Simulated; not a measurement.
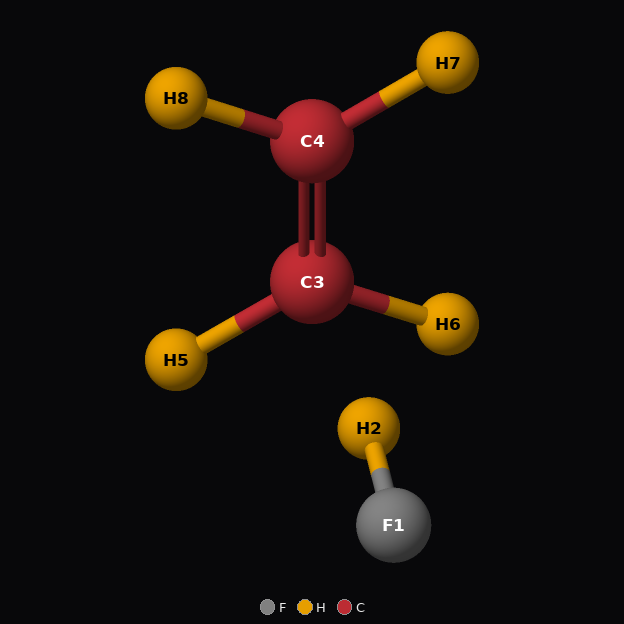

Harmonic vibrations computed with RKS PBE0-D4/def2-TZVP at a stationary point of the same level.

**Minimum or transition state?**

A minimum: no imaginary frequency, and the lowest mode lies at 100 cm⁻¹.

**How many vibrational modes are there, and where do they lie?**

18 modes: 100, 119, 156, 498, 501, 830, 992, 1008, 1076, 1241, 1381, 1469, 1692, 3149, 3162, 3228, 3255, 3860 cm⁻¹.

The PBE0-D4/def2-TZVP vibrational analysis behind this (8 atoms in its input) needed 77 s on 2 threads (processor not recorded). The program was a development build.
